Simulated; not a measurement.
The calculation's input:

```
crystal:
  periodic: [false, false, false]
  atoms:
    - {symbol: C, position_ang: [1.672375, -0.869737, 0.825399]}
    - {symbol: C, position_ang: [0.644295, -0.437637, 0.317272]}
    - {symbol: F, position_ang: [-2.368277, -1.124779, -0.884416]}
    - {symbol: F, position_ang: [-0.740803, 1.173612, -2.227536]}
    - {symbol: F, position_ang: [-1.966772, 1.583440, 0.612101]}
    - {symbol: Hf, position_ang: [-1.180828, 0.329202, -0.581598]}
    - {symbol: H, position_ang: [2.576582, -1.249450, 1.271815]}
basis:
  gaussian: {orbitals: def2-TZVPD}
hamiltonian: {xc: pbe0}
output: {forces: true, orbitals: {seedname: orbitals}}
total_charge: 0
```

Launched as:

```sh
dft run input.yaml --threads 2 --pin off --max-ram 5220MiB --events-out events.jsonl --progress --plain --runs-dir runs
```

Geometry: PBE0-D4/def2-SVP; core potentials replace the inner electrons of Hf.

Computed with isolated molecule in a Gaussian basis; Kohn-Sham density functional theory, functional PBE0.

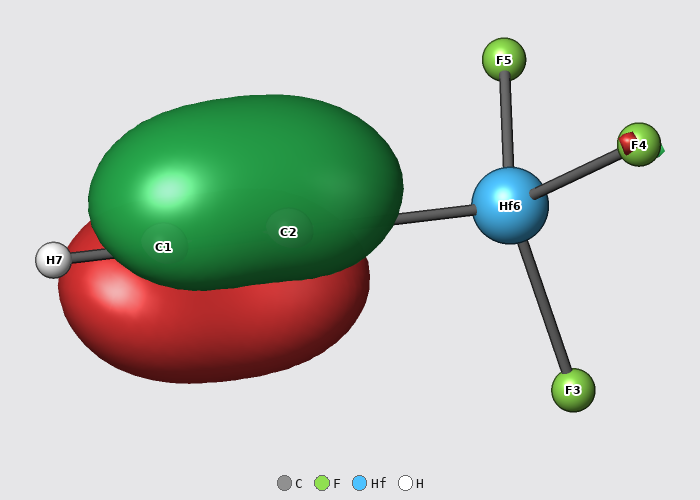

C₂HF₃Hf. The HOMO at ±0.15 Å⁻³ᐟ² (green and red are the two phases), seen at a tilt.

Question: Where does this orbital lie, and at what energy?

Answer: Its weight (Hirshfeld) is mainly on C2 (about 45 %) and C1 (about 45 %); π-bonding across C2–C1. It is one of a degenerate set, so its orientation is arbitrary. Its energy is −8.72 eV.

Run time: the run behind this (7 atoms in its input) took 11 s of wall time on 2 threads of Arm Neoverse V2. The host was shared, so the time is rough. The program was a development build.
